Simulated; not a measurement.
# Single-point calculation of Os

Os (P6₃/mmc, 2 atoms in the cell), computed with DFT, PBE, plane waves, PAW, no spin polarisation.

Figures and captions count atoms from 1; the log counts them from 0 in places.

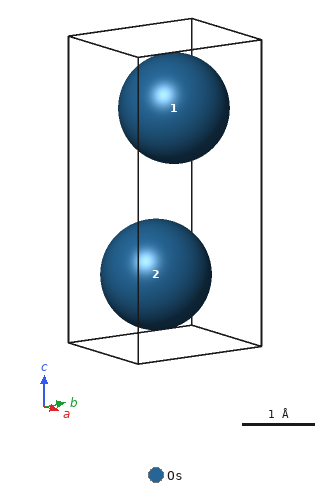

Fig. 1: The structure as given in the input (spheres-only view of the cell of the calculation, seen slightly off an axis; atoms are numbered from 1 in the order of the input). An atom can appear more than once, as a periodic image.

**Input file**
```yaml
crystal:
  lattice:
    - [2.740001367631, 0.0, 0.0]
    - [-1.370000683816, 2.372910790773, 0.0]
    - [0.0, 0.0, 4.3264621595]
  atoms:
    - { symbol: Os, position: [0.3333333333333, 0.6666666666667, 0.75] }
    - { symbol: Os, position: [0.6666666666667, 0.3333333333333, 0.25] }
basis:
  ecutwfc: "700 eV"
  ecutrho_ratio: 4
kpoints:
  mp_grid: { grid: [14, 14, 8] }
hamiltonian:
  xc: pbe
scf:
  occupations: { method: gaussian, width: 0.05 }
output:
  forces: true
  stress: true
accuracy: high
```

Hardware: 4 threads of Arm Neoverse V1, 24 GiB of memory available, shared host.

Launch command:
```bash
dft run input.yaml --threads 4 --pin off --max-ram 9216MiB --backend cpu --events-out ev --progress --plain --runs-dir out
```

**Log**
```
Engine: dft, aarch64-unknown-linux-gnu
Pseudopotentials: kind: paw
Pseudopotential: Os, paw, valence charge 16, recommended cutoff 420 eV (normal), Os.paw
Functional definition: PBE
  parameter kappa = 0.804
  parameter beta = 0.06672455060314922
  exchange = pbe_x(kappa = kappa, mu = beta*pi^2/3)
  correlation = pbe_c(beta = beta)
Crystal: 2 atoms, lattice volume = 28.130 Å³
Basis set: ecut = 700 eV, 1153 PW (Γ), exchange–correlation on 54×54×90 points (8 copies of the dense FFT grid, shifted against one another)
Bands: 20, of which v1, the nominal top of the filled ones, is band 16 counted from 1 (15 counted from 0)
Symmetry: 24 space group operations
Space group: P63/mmc (ITA 194), of the structure as read, at distance tolerance 3.0e-5 Å
k-points: 120 of 1568
Non-local potential: Os, projectors of the file, l = 0: 3, l = 1: 2, l = 2: 2, l = 3: 1
PAW form: soft (Blöchl's): semilocal exchange-correlation on the pseudo side does not see the compensation charge
PAW one-centre angular grid: Os, 590 points (default); XC on 64 Gauss nodes
Initial density: superposition of atomic densities (neutral atoms: chi_scale 0, normalization atom), corrected by the library's trained network
Initial wavefunctions: pseudopotential atomic-orbital guess
Functional: x = pbe(κ = 0.804, μ = 0.2195149727645171), c = pbe(β = 0.06672455060314922)
SCF iter   1: F=—  HF=-22769.083691 eV  |F-HF|=—  |Δ(HF+E_count)|=         —  Δρ=9.47e-3  dr2=9.54e-3  ethr=1.77e-3  ⟨swp⟩=5.0  Hψ=9519  notcnv=0
preconditioner: auto → none  [metal: Δε(μ)=0.013 eV  Ē_g=6.821 eV  σ=0.050 eV  W_gap=0.15  n_scr=8 (ndim 8)  ℏωp=28.0 eV  f_vac=0.000  D(μ)=2.07/eV (n_scr^D=22)  sad-step TF]
SCF iter   2: F=—  HF=-22769.086419 eV  |F-HF|=—  |Δ(HF+E_count)|=   2.73e-3  Δρ=5.55e-3  dr2=3.25e-3  ethr=2.98e-5  ⟨swp⟩=2.2  Hψ=4165  notcnv=0
SCF iter   3: F=—  HF=-22769.087694 eV  |F-HF|=—  |Δ(HF+E_count)|=   1.28e-3  Δρ=2.49e-4  dr2=8.65e-6  ethr=1.02e-5  ⟨swp⟩=2.0  Hψ=3337  notcnv=0
SCF iter   4: F=—  HF=-22769.087705 eV  |F-HF|=—  |Δ(HF+E_count)|=   1.03e-5  Δρ=4.51e-5  dr2=3.05e-7  ethr=2.70e-8  ⟨swp⟩=2.2  Hψ=3569  notcnv=0
iter 5 did not close the SCF: its close was put off for the readings that it lacked (scf_convergence_deferred on its scf_iter line)
SCF iter   5: F=-22769.087705 eV  HF=-22769.087705 eV  |F-HF|=3.64e-10  |Δ(HF+E_count)|=   2.00e-8  Δρ=6.58e-6  dr2=4.82e-9  ethr=9.53e-10  ⟨swp⟩=2.1  Hψ=3564  notcnv=0
iter 6 met the thresholds in force, and the SCF goes on for the forces or the stress (scf.convergence.dr2_threshold)
SCF iter   6: F=-22769.087705 eV  HF=-22769.087705 eV  |F-HF|=1.38e-10  |Δ(HF+E_count)|=  7.35e-10  Δρ=1.53e-6  dr2=2.96e-10  ethr=1.51e-11  ⟨swp⟩=1.2  Hψ=7644  notcnv=0
SCF iter   7: F=-22769.087705 eV  HF=-22769.087705 eV  |F-HF|=7.28e-12  |Δ(HF+E_count)|=  8.00e-11  Δρ=3.04e-7  dr2=5.13e-12  ethr=1.00e-12  ⟨swp⟩=4.3  Hψ=8400  notcnv=0
SCF 1 converged in 7 iterations: F = -22769.087705 eV  dr2 = 5.13e-12
  greatest PAW one-centre occupation: 1.000 electrons in one spin orbital (limit 2), on the Os atom at site 1 (counted from 0), in its partial waves of l = 0
```

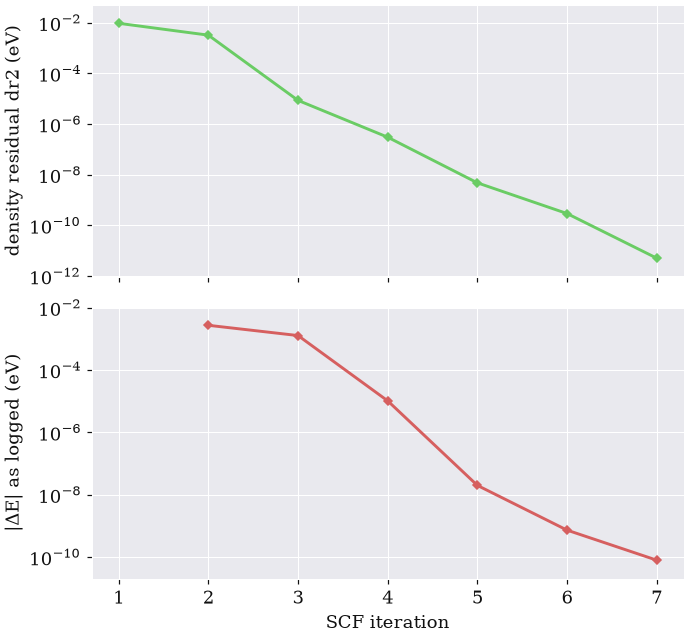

Fig. 2: Convergence of the self-consistent field: density residual dr2 and size of the energy change against the SCF iteration. The residual falls at every step.

```
SCF converged after 7 iterations
Free energy (F): -22769.087705 eV
Harris-Foulkes:  -22769.087705 eV  (|F-HF|=7.28e-12)
Internal energy: -22769.085053 eV  (E = F + TS)
E sigma→0 (E₀):  -22769.086379 eV
Entropy (-TS):   -0.002652 eV (-1.326 meV/atom)
Fermi energy:    25.877732 eV
--- Per-component energies (eV) ---
  E_band       = -134.691157
  E_kinetic    = 1124.333457
  E_local      = -1576.915000  (includes V_loc(G=0)·N_el)
  E_nonlocal   = -3.828396
  E_hartree    = 654.730699
  E_xc         = -533.884822
  E_vxc        = -568.767865  (∫ρ·V_xc dr)
  E_paw        = -18023.611426  (= ΣΔE_a)
  E_vpaw       = -418.974582  (= ΣTr[D̂ρ^β])
  E_aug_tail   = -0.000103  (compensation charges beyond the density's cutoff)
  E_ewald      = -4409.909462
  E_smearing   = -0.002652  (= −TS)
  E_closure    = 0.000000  (closes the sum)
  Σ components = -22769.087705   (vs F -22769.087705, Δ=0.00e0)
--- Forces (eV/Å), atoms counted from 1 ---
  atom   1  Os    -0.00000000     0.00000000     0.00000000
  atom   2  Os     0.00000000    -0.00000000     0.00000000
  max |Σ_I F_I| component: 1.85e-17 eV/Å
--- Stress (GPa, compression-positive) ---
        6.304866      -0.000000       0.000000
        0.000000       6.304866       0.000000
        0.000000       0.000000       5.758836
  P = ⅓ Tr σ = 6.1229 GPa (61.229 kbar)
```

**Summary**

```tsv
quantity	value
outcome	converged
space group (tolerance 0.01 Å)	P6₃/mmc (194)
electrons treated	32
free energy	−22769.0877 eV
Fermi energy	25.878 eV
pressure	6.12 GPa
largest force (length of the vector)	under 0.001 eV/Å
wall time	1.8 s (CPU time 6.5 s)
peak memory	0.41 GiB
```

**Notes**

Settings chosen away from the usual ones: accuracy = "high", basis.ecutwfc = "700 eV". Spin–orbit coupling is left out, which matters for Os. The cell is under a pressure of 6.1 GPa at this level, so it is not at its equilibrium volume.
